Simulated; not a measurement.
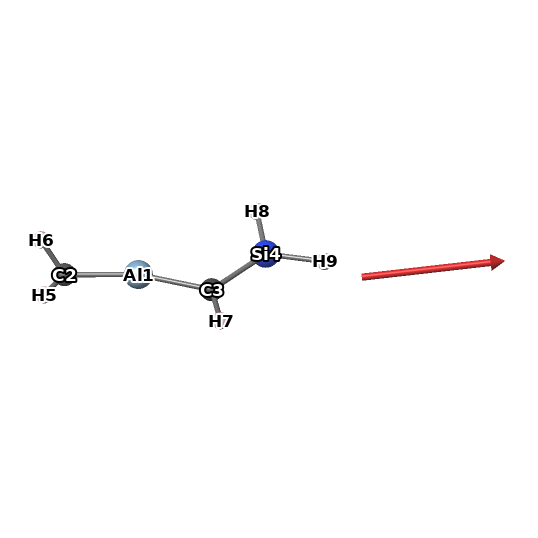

The arrow beside the molecule shows the direction of the dipole moment, from the negative to the positive end (its length means nothing). The computed structure is the end point of a PBE-D4/def2-SVP optimisation. No frequency run is at hand to confirm it as a minimum. Level of theory: RKS PBE-D4/def2-SVP.

> How large is the dipole moment?

3.90 D; it points from the side of H5, H6 to the side of H9 (the outermost atoms at the two ends).

Time and hardware: the run behind this (9 atoms in its input) took 29 s on 2 threads of AMD EPYC 7B13. The host was shared with other jobs. The program was a development build.
